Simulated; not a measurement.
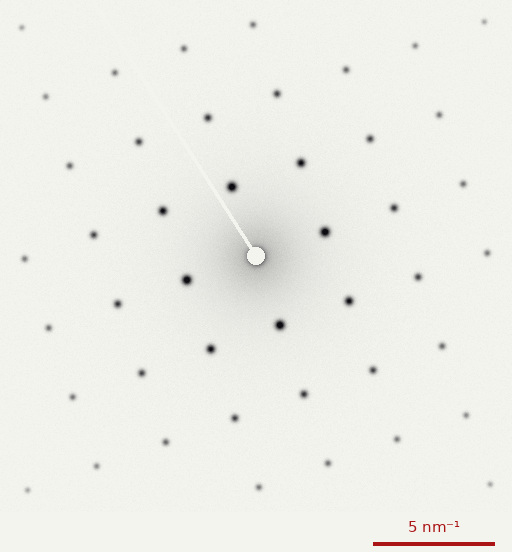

Computed electron diffraction pattern, 80 kV, single scattering only, B = 0.8 Å².

Phase: K, space group Fm-3m (No. 225), a = 6.589 Å. Structure: the input geometry of an electronic-structure calculation (not necessarily at equilibrium); the starting structure was generated, so it need not be a known form of this composition.

Question: Determine the zone axis from the geometry of the pattern.

Answer: The spots form a square net with both shortest vectors at d = 3.29 Å, 90.0° apart. They index as 2 0 0 and 0 2 0, so the zone axis is [001] (or an equivalent direction of <001>).

Question: Which reflections of this zone are missing, and why?

Answer: The lattice centring (F) removes all reflections that break h + k = 2n, h + l = 2n.

Cost: the PBE single point behind this took 0.76 s of wall time on 4 threads (processor not recorded). The program was a development build.
